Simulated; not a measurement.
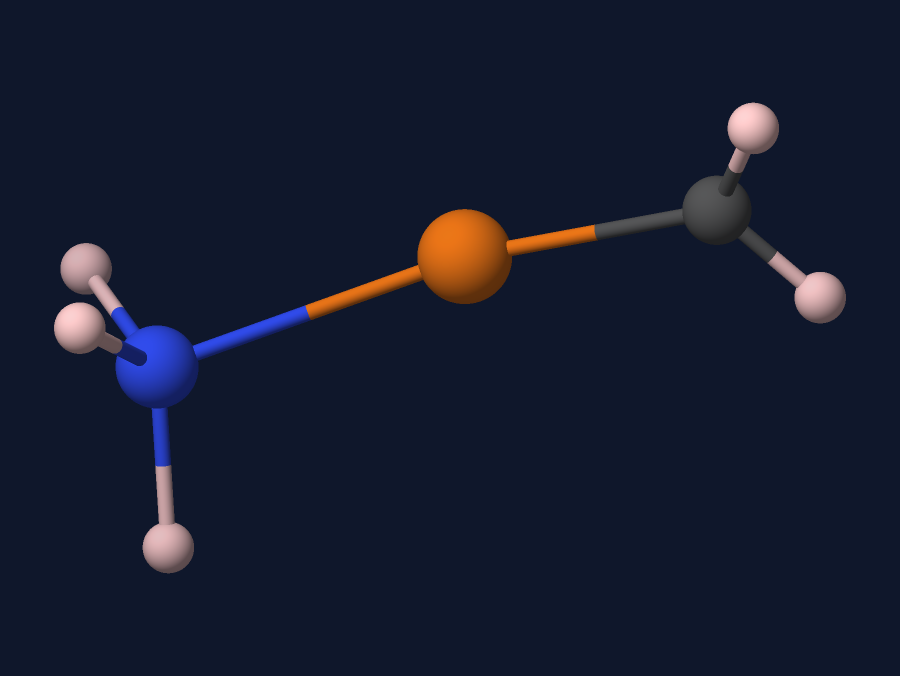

Source: calculation with the program.

Every bond is drawn as one stick, whatever its order. Colours: carbon dark grey, magnesium orange, silicon blue, hydrogen pink.

Charge +1, singlet.

### Which formula does it have?

CH₅MgSi⁺, 8 atoms: 1 carbon, 5 hydrogen, 1 magnesium and 1 silicon.

### How many bonds of each kind are drawn?

3 Si–H, 2 C–H, 1 C–Mg, 1 Mg–Si. Sticks follow a distance rule.

Run time: the run behind this (8 atoms in its input) needed 35 s on 2 threads of Intel Xeon at 2.7 GHz. The host was shared with other jobs. The program was a development build.
